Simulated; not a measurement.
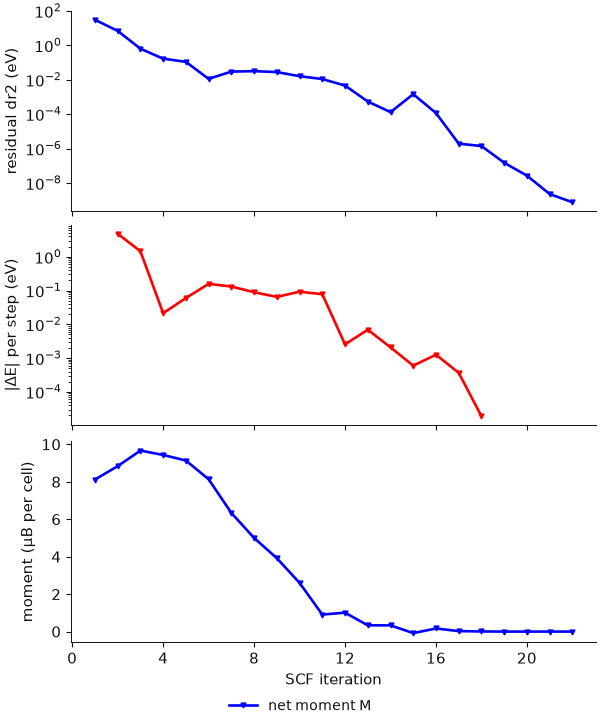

The plot shows the SCF iterations of a calculation: density residual dr2, step-to-step change of the Harris–Foulkes energy, magnetic moments. Energy differences below 3 × 10⁻⁶ eV aren't drawn. dr2 is the charge part; the magnetisation has a residual of its own.

- system: Cr2Pd (P4_2/nmc, 6 atoms in the cell; far from its equilibrium volume)
- method: DFT PBE, scalar-relativistic, plane waves, PAW; cutoff 420 eV, 6×6×4 k-mesh, Gaussian smearing of 0.1 eV, collinear spins

**Was self-consistency reached?**

The run converged; it took 22 iterations. The residual falls unevenly and jumps up by a factor of two or more twice on the way down. The program keeps the magnetisation out of the quasi-Newton mixer until iteration 4 and then restarts the mixer with it. The program put off closing at iteration 20, as the moment had not settled.

**Read the residual at the first and at the last step drawn.**

It starts near 30 and ends near 8 × 10⁻¹⁰ eV.

**What happens to the magnetisation?**

The net moment goes from 8.1 to 0.0 μB per cell, with excursions between −0.1 and 9.7 on the way, so the magnetism dies out.

Cost: the PBE single point behind this (6 atoms in its input) took 41 s (wall time) on one thread of Arm Neoverse V2, with a peak memory of 0.49 GiB. The command was `dft run input.yaml --threads 1 --pin off --max-ram 2560MiB --backend cpu --events-out ev --progress --plain --runs-dir out`. The host was shared with other jobs. The program was a development build.
